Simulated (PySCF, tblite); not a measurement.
# CH₇BSi₂, a small gas-phase stand-in for a defect centre: NMR shifts, core binding energies and electronic excitations, part 2 of 2

tblite 0.8.0 and PySCF 2.14.0. Atoms count from 0, parts from 1. Earlier steps stand in the parts before.

## 5. Core holes by ΔSCF: SCAN, X2C

The job: settings as JSON, then the geometry in Å.

```
{"job": {"kind": "xps", "holes": 5}, "charge": 0, "multiplicity": 1}
C      0.157124     0.383367     0.138956
Si     1.413702    -0.907166    -0.304952
B      0.538958     1.625283     0.591206
Si    -1.669808     0.070504     0.004438
H      1.273859    -1.303360    -1.740918
H      1.218904    -2.134174     0.528635
H      2.800838    -0.395833    -0.085169
H      0.861111     2.700149     0.983156
H     -2.445751     1.269116     0.449290
H     -2.067403    -1.094471     0.854817
H     -2.049741    -0.241191    -1.408684
```

With the program's defaults for keys left out, this is: delta-SCF UKS SCAN, pcX-2 on the ionised atom, pcseg-1 elsewhere, spin-free X2C.

The log of the run:

```text
ground state, core basis on atom 0 (C), 130 functions
  cycle   1  E = -647.07517316  |g| = 5.67e-01
  cycle   2  E = -646.82338725  |g| = 1.04e+00
  cycle   3  E = -647.14624757  |g| = 1.86e-01
  cycle   4  E = -647.15699701  |g| = 6.22e-02
  cycle   5  E = -647.15817056  |g| = 1.48e-02
  cycle   6  E = -647.15822564  |g| = 5.88e-03
  cycle   7  E = -647.15824229  |g| = 5.77e-04
  cycle   8  E = -647.15824300  |g| = 1.07e-04
  E(ground) = -647.22279679 Eh
hole in C 1s of atom 0
  cycle   1  E = -635.93461935  |g| = 1.52e+00
  cycle   2  E = -635.00500040  |g| = 1.94e+00
  cycle   3  E = -636.43735064  |g| = 4.51e-01
  cycle   4  E = -636.50998111  |g| = 2.02e-01
  cycle   5  E = -636.53230865  |g| = 4.86e-02
  cycle   6  E = -636.53388545  |g| = 7.05e-03
  cycle   7  E = -636.53392857  |g| = 1.99e-03
  cycle   8  E = -636.53393479  |g| = 1.05e-03
  cycle   9  E = -636.53393578  |g| = 3.59e-04
  E(ion) = -636.59615958 Eh   <S^2> = 0.7773   hole on atom = 1.000   binding energy = 289.166 eV
ground state, core basis on atom 1 (Si), 141 functions
  cycle   1  E = -647.25048582  |g| = 2.87e-01
  cycle   2  E = -647.25047134  |g| = 4.10e-02
  cycle   3  E = -647.24998572  |g| = 5.03e-02
  cycle   4  E = -647.25056110  |g| = 2.01e-02
  cycle   5  E = -647.25068068  |g| = 1.41e-03
  cycle   6  E = -647.25068141  |g| = 1.63e-04
  E(ground) = -647.27319997 Eh
hole in Si 2p of atom 1
  cycle   1  E = -642.97956171  |g| = 1.23e+00
  cycle   2  E = -642.80220462  |g| = 1.12e+00
  cycle   3  E = -643.24432780  |g| = 2.94e-01
  cycle   4  E = -643.29862179  |g| = 1.14e-01
  cycle   5  E = -643.30573757  |g| = 6.08e-02
  cycle   6  E = -643.30795788  |g| = 1.64e-02
  cycle   7  E = -643.30811301  |g| = 4.89e-03
  cycle   8  E = -643.30812934  |g| = 1.20e-03
  cycle   9  E = -643.30812987  |g| = 2.07e-04
  E(ion) = -643.34178595 Eh   <S^2> = 0.7520   hole on atom = 1.003   binding energy = 106.979 eV
  2p3/2 = 106.761 eV   2p1/2 = 107.385 eV
ground state, core basis on atom 2 (B), 130 functions
  cycle   1  E = -647.14862437  |g| = 5.05e-02
  cycle   2  E = -647.14840872  |g| = 3.67e-02
  cycle   3  E = -647.14852583  |g| = 3.21e-02
  cycle   4  E = -647.14884352  |g| = 7.14e-03
  cycle   5  E = -647.14885842  |g| = 1.32e-03
  cycle   6  E = -647.14886243  |g| = 1.76e-04
  E(ground) = -647.21467634 Eh
hole in B 1s of atom 2
  cycle   1  E = -639.50344078  |g| = 1.15e+00
  cycle   2  E = -636.57556780  |g| = 2.18e+00
  cycle   3  E = -639.72588077  |g| = 4.90e-01
  cycle   4  E = -639.83604282  |g| = 3.97e-01
  cycle   5  E = -639.90794126  |g| = 2.28e-01
  cycle   6  E = -639.93627525  |g| = 5.63e-02
  cycle   7  E = -639.93860851  |g| = 1.27e-02
  cycle   8  E = -639.93905437  |g| = 9.47e-03
  cycle   9  E = -639.93939933  |g| = 5.97e-03
  cycle  10  E = -639.93957624  |g| = 2.98e-03
  cycle  11  E = -639.93959182  |g| = 1.44e-03
  cycle  12  E = -639.93959668  |g| = 5.00e-04
  E(ion) = -640.00457326 Eh   <S^2> = 0.9349   hole on atom = 1.000   binding energy = 196.197 eV
ground state, core basis on atom 3 (Si), 141 functions
  cycle   1  E = -647.25036208  |g| = 2.88e-01
  cycle   2  E = -647.25001698  |g| = 5.47e-02
  cycle   3  E = -647.24829582  |g| = 8.73e-02
  cycle   4  E = -647.25055123  |g| = 1.78e-02
  cycle   5  E = -647.25063241  |g| = 2.10e-03
  cycle   6  E = -647.25063328  |g| = 2.66e-04
  E(ground) = -647.27329284 Eh
hole in Si 2p of atom 3
  cycle   1  E = -642.97923398  |g| = 1.23e+00
  cycle   2  E = -642.79860451  |g| = 1.12e+00
  cycle   3  E = -643.24425313  |g| = 2.92e-01
  cycle   4  E = -643.29902535  |g| = 1.07e-01
  cycle   5  E = -643.30561964  |g| = 5.52e-02
  cycle   6  E = -643.30748351  |g| = 1.75e-02
  cycle   7  E = -643.30765451  |g| = 5.48e-03
  cycle   8  E = -643.30767458  |g| = 1.10e-03
  cycle   9  E = -643.30767560  |g| = 1.57e-04
  E(ion) = -643.34155171 Eh   <S^2> = 0.7520   hole on atom = 1.003   binding energy = 106.988 eV
  2p3/2 = 106.791 eV   2p1/2 = 107.414 eV
```

Run time: 18 s. Hardware: 1 thread of Arm Neoverse V2, shared host; peak memory 0.49 GiB.

Binding energies by hole, beside the orbital energy of the ground state; the difference holds orbital relaxation and, for a density functional, its self-interaction error:

| hole | stands for | ΔSCF (eV; 2p as the shell's mean) | −ε (eV) | ⟨S²⟩ |
| --- | --- | --- | --- | --- |
| C1s on C0 | C0 | 289.17 | 273.1 | 0.777 |
| Si2p on Si1 | Si1 | 106.97 | 96.3 | 0.752 |
| B1s on B2 | B2 | 196.20 (doubtful) | 181.1 | 0.935 |
| Si2p on Si3 | Si3 | 107.00 | 96.3 | 0.752 |

Doubtful: the ion did not converge, its hole moved, or its ⟨S²⟩ is well above 0.75.

With the spin-orbit splitting: Si1 2p3/2 106.76, 2p1/2 107.38 eV; Si3 2p3/2 106.79, 2p1/2 107.41 eV. The table gives each 2p level as the mean over the whole 2p shell (two parts 2p3/2, one part 2p1/2), which differs a little from the single hole in the log.

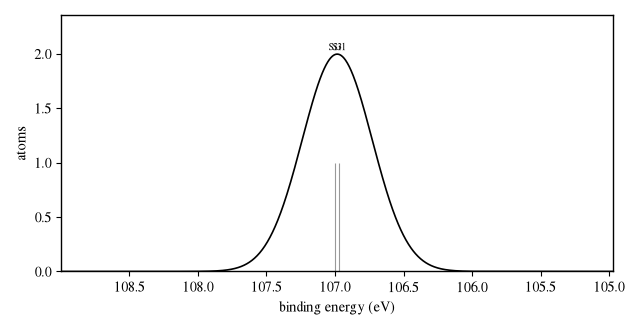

The Si2p photoelectron lines, weighted by the number of atoms. Lines are broadened to a width of 0.60 eV (Gaussian).

## 6. Excited states and response: CAM-B3LYP/def2-SVPD

The job, as its differences from that of step 5:

```diff
@@ -1,2 +1,2 @@
-{"job": {"kind": "xps", "holes": 5}, "charge": 0, "multiplicity": 1}
+{"job": {"kind": "uv", "xc": "CAM-B3LYP", "basis": "def2-SVPD", "nstates": 6, "ntriplets": 2, "ip": true}, "charge": 0, "multiplicity": 1}
 C      0.157124     0.383367     0.138956
```

Level: TDDFT CAM-B3LYP/def2-SVPD, vertical, gas phase, core orbitals frozen in the response.

The log of the run:

```text
coarse grid: 9760 points
cycle   1  E = -645.6866330634  dE =  9.906e-03  |g| = 4.343e-01  |ddm| = 4.312e+00
cycle   2  E = -645.6726414734  dE =  1.399e-02  |g| = 4.931e-01  |ddm| = 1.006e+00
cycle   3  E = -645.7392553015  dE = -6.661e-02  |g| = 5.647e-02  |ddm| = 6.242e-01
cycle   4  E = -645.7403289760  dE = -1.074e-03  |g| = 1.916e-02  |ddm| = 1.358e-01
cycle   5  E = -645.7404620814  dE = -1.331e-04  |g| = 3.954e-03  |ddm| = 4.539e-02
cycle   6  E = -645.7404706775  dE = -8.596e-06  |g| = 1.107e-03  |ddm| = 1.189e-02
final grid: 83872 points
cycle   7  E = -645.8292549855  dE = -9.373e-06  |g| = 8.782e-04  |ddm| = 4.790e-02
cycle   8  E = -645.8292552210  dE = -2.355e-07  |g| = 6.822e-04  |ddm| = 5.788e-03
cycle   9  E = -645.8292553616  dE = -1.406e-07  |g| = 2.699e-04  |ddm| = 1.135e-03
cycle  10  E = -645.8292553877  dE = -2.604e-08  |g| = 7.026e-05  |ddm| = 7.085e-04
cycle  11  E = -645.8292553907  dE = -3.023e-09  |g| = 2.414e-05  |ddm| = 1.748e-04
cycle  12  E = -645.8292553912  dE = -4.494e-10  |g| = 5.539e-06  |ddm| = 7.033e-05
converged SCF energy = -645.8292553912

Static polarisability (au): isotropic 82.815, principal 67.972 88.837 91.635

Singlet excitations
state   eV       nm        f      main configurations
  1   3.8374    323.1   0.00002   H->L 0.95
  2   6.0243    205.8   0.09936   H->L+1 0.66, H-1->L 0.23
  3   6.4283    192.9   0.01520   H->L+2 0.77, H->L+3 0.14
  4   6.8421    181.2   0.01595   H-2->L 0.79
  5   6.8597    180.7   0.00064   H->L+3 0.41, H->L+4 0.33, H->L+5 0.17
  6   7.1031    174.5   0.09307   H-1->L 0.69, H->L+1 0.22

Triplet excitations (Tamm-Dancoff, eV): 3.5030 4.3415
Vertical ionisation energy (delta-SCF) = 9.1542 eV
Vertical electron affinity (delta-SCF) = -0.1250 eV
```

Run time: 30 s. Hardware: 1 thread of Arm Neoverse V2, shared host; peak memory 0.74 GiB.

The orbitals next to the gap, with their largest atomic shares:

| orbital | eV | atoms |
| --- | --- | --- |
| HOMO−3 | -10.92 | Si1 22 %, Si3 21 %, H4 13 % |
| HOMO−2 | -10.64 | Si3 20 %, C0 18 %, Si1 14 % |
| HOMO−1 | -10.50 | Si1 22 %, C0 20 %, H6 20 % |
| HOMO | -8.44 | C0 43 %, B2 26 %, Si3 8 % |
| LUMO | -0.45 | B2 48 %, C0 16 %, H7 12 % |
| LUMO+1 | 0.87 | B2 46 %, C0 26 %, H7 14 % |
| LUMO+2 | 0.93 | B2 45 %, Si3 16 %, Si1 15 % |

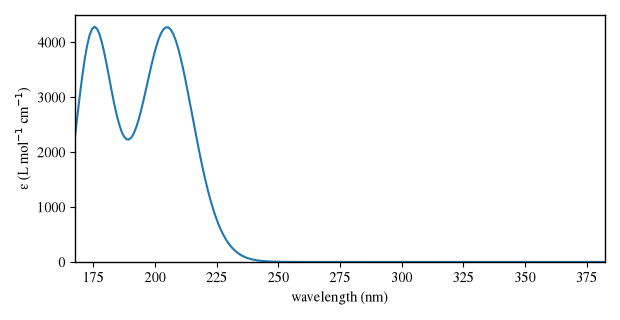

Absorption spectrum: each of the 6 states is a Gaussian band of 0.4 eV half-width at 1/e. Beyond the last state computed it falls off for lack of states.

Ground-state properties from the same run:

| property | computed |
| --- | --- |
| dipole moment (D) | 1.43 |
| polarisability (Å³) | 12.27 |
| HOMO–LUMO gap (eV) | 7.99 |
| −ε(HOMO) (eV) | 8.44 |

## 7. What came out

The summary covers parts 1 to 2.

| quantity | value |
| --- | --- |
| point group | Cs |
| rotational constants (main isotopes) | 6.93, 2.79, 2.08 GHz |
| 13C shifts against TMS (PBE0/pcSseg-2) | 40.9 ppm |
| 1H shifts against TMS (PBE0/pcSseg-2) | 4.63, 4.62, 4.35, 4.35, 4.34, 4.34, 4.18 ppm |
| 29Si shifts against TMS (PBE0/pcSseg-2) | -83.4, -86.4 ppm |
| 11B shifts against BF3·OEt2 (PBE0/pcSseg-2) | 64.4 ppm |
| Si2p binding energies, SCAN/pcX-2 | Si3 107.00, Si1 106.97 eV |
| C1s binding energies, SCAN/pcX-2 | C0 289.17 eV |
| lowest singlet (CAM-B3LYP/def2-SVPD) | 3.84 eV (323 nm), f = 0.000 |
| brightest single state of those computed | state 2, 6.02 eV, f = 0.099 |
| lowest triplet | 3.50 eV |
| vertical ionisation energy (ΔSCF) | 9.15 eV |
| vertical electron affinity (ΔSCF) | -0.12 eV (unbound: the value hangs on the basis) |

What this shows: Bonds broke on relaxing, so the results belong to the rearranged structure. New bonds formed on relaxing, so the results belong to the rearranged structure. The start of the PBE0/def2-SVP relaxation was shaken at random by about 0.01 Å, so part of the energy gained, and of the first lengths quoted, undoes that. Relaxing lowered the energy by 0.090 eV in 5 steps; the close pair that moved most is Si1–H5, from 1.461 to 1.496 Å (PBE0/def2-SVP). Shifts at one fixed geometry are not the observed spectrum, which averages over the motion. At PBE0/pcSseg-2: The largest span, 220 ppm, is at C0, where the paramagnetic term is -124 ppm. At SCAN/pcX-2: the Si2p levels computed lie within 0.03 eV of one another, too close to rank. The first singlet state (HOMO→LUMO 0.95) lies at 3.84 eV and is dark; of the 6 states computed, the strongest absorption comes from state 2 at 6.02 eV (the last state computed absorbs too, and its partners may lie past the list). The lowest triplet lies 0.33 eV below the lowest singlet (triplets in Tamm-Dancoff, singlets in full TDDFT). The orbital energy would give 8.44 eV for ionisation, ΔSCF gives 9.15 eV. A capped cluster stands for the solid here, so long-range fields and strain are missing, and bands or shifts of the capping hydrogens have no counterpart in it.
